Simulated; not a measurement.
# 33Al₂O₃–33CaO–33SiO₂ (mol %) glass: a cell of the computed structure

A 33Al₂O₃–33CaO–33SiO₂ (mol %) glass at 2.81 g/cm³. 110 atoms were held at 4500 K as a melt, then quenched to 300 K at 10 K/ps, with the pair potential of Pedone and co-workers (2006). After that cell and atoms were relaxed with PBE, which took the density from 2.95 to 2.81 g/cm³. The frame is the periodic cell; solids at its faces reach over the edge.

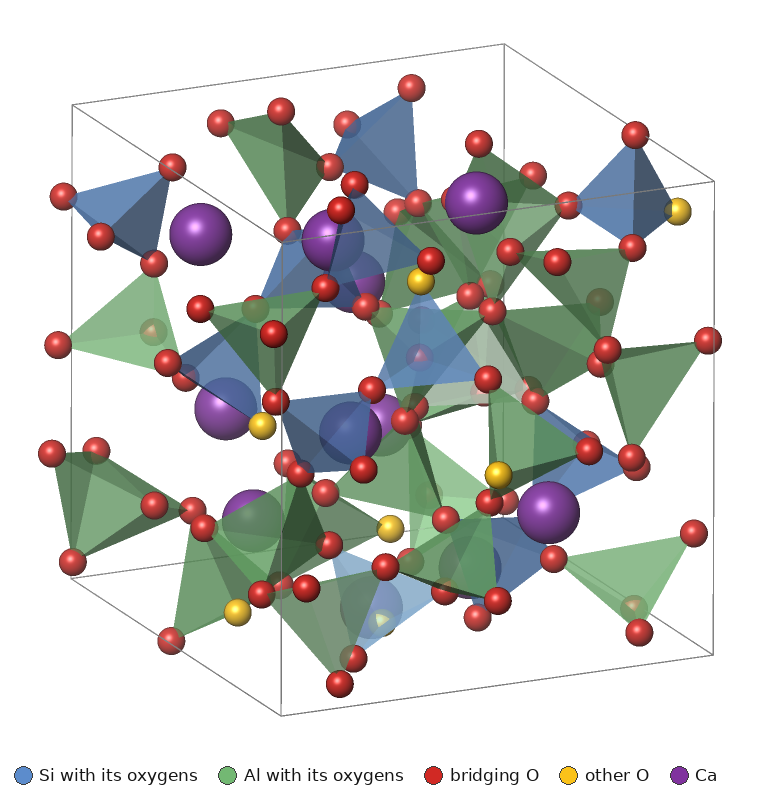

Each solid has a Si or Al atom inside and that atom's oxygens at its corners. 58 of the 66 oxygens (red) bridge: they belong to two or more such atoms. The other 8 (yellow) don't. Of the 79 pairs of neighbouring polyhedra, 78 share a corner and 1 an edge. From a yellow oxygen the nearest Ca is 2.2 Å away on average, from a red one 2.9 Å: Ca sits where the network is cut. Real glass of this kind has fewer aluminium atoms without exactly four oxygens; some of these come from the fast quench.

Cost of the run (cell relaxation, PBE, CaAl2SiO6, 110 atoms, k-mesh 1×1×1, cutoff 420 eV): 2.8 min of wall time on 4 threads of Intel Xeon 6975P-C (Granite Rapids), shared host.
